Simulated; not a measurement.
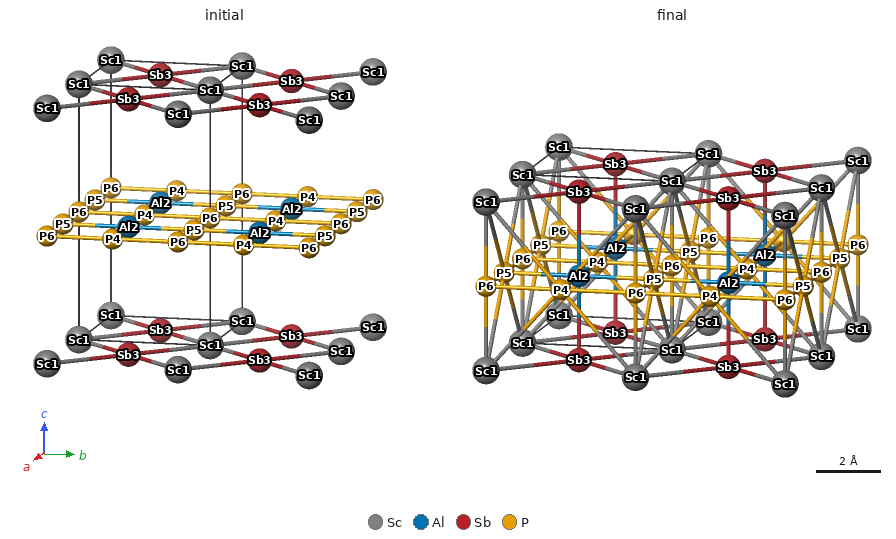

The structure of solid ScAlSbP₃ (a generated structure, set up in P4/mmm) (coarse preliminary run) before (left) and after (right) a relaxation, at one scale.

The picture is a ball-and-stick view of the cell of the calculation, repeated 2 × 2 × 1 with one cell outlined, seen slightly off an axis.

Computed with DFT PBE, scalar-relativistic, plane waves, PAW.

Input file:
```yaml
crystal:
  lattice:
    - [4.2239197, 0.0, 0.0]
    - [0.0, 4.2239197, 0.0]
    - [0.0, 0.0, 8.13486392]
  atoms:
    - { symbol: Sc, position: [0.0, 0.0, 0.0] }
    - { symbol: Al, position: [0.5, 0.5, 0.5] }
    - { symbol: Sb, position: [0.5, 0.5, 0.0] }
    - { symbol: P, position: [0.0, 0.5, 0.5] }
    - { symbol: P, position: [0.5, 0.0, 0.5] }
    - { symbol: P, position: [0.0, 0.0, 0.5] }
basis:
  ecutwfc: 420
kpoints:
  mp_grid: { grid: [4, 4, 2] }
hamiltonian:
  xc: pbe
scf:
  occupations: { method: gaussian, width: 0.1 }
  lower_state_search: "off"
output:
  forces: true
  stress: true
  eigenvalues: true
relax:
  adjacent_minimum: "off"
  f_tol: 0.04
  max_steps: 70
  cell: { stress_tol: 0.4 }
```

Run as
```bash
dft run input.yaml --threads 1 --pin off --max-ram 2560MiB --backend cpu --events-out ev --progress --plain --runs-dir out
```

Q: Describe what moved and what it gained.

A: The atoms keep their places relative to the cell (all moves are under 0.005 Å). The volume changes by −14.2 %, with a = b 4.224 → 4.817 Å (+14.1 %), c 8.135 → 5.365 Å (−34.0 %). Near-neighbour distances that change, for instance: Sc1–P6 4.067 → 2.682 Å, Al2–Sb3 4.067 → 2.682 Å, Sc1–P4 4.583 → 3.605 Å, Sc1–Sb3 2.987 → 3.406 Å. New near contacts form: Al2–Sb3 (4.07 → 2.68 Å), Sc1–P6 (4.07 → 2.68 Å). The space group stays P4/mmm (No. 123). The energy falls by 576 meV per atom in 11 accepted moves (13 points after the start). All forces vanish by symmetry, so only the cell relaxes. The pressure goes from 15.80 to 0.04 GPa. The SCF was repeated twice at an unchanged geometry on a basis and grid sized afresh for the cell, which shifted the energy by 4.0 meV per atom at most.

Limits of the set-up: the k-point mesh may be coarse for a cell with partly filled bands.

Time and hardware: the PBE cell relaxation behind this (6 atoms in its input) needed 32 s of wall time on one thread of Intel Xeon 6975P-C (Granite Rapids), with a peak memory of 0.45 GiB. The host was shared with other jobs. The program was a development build.
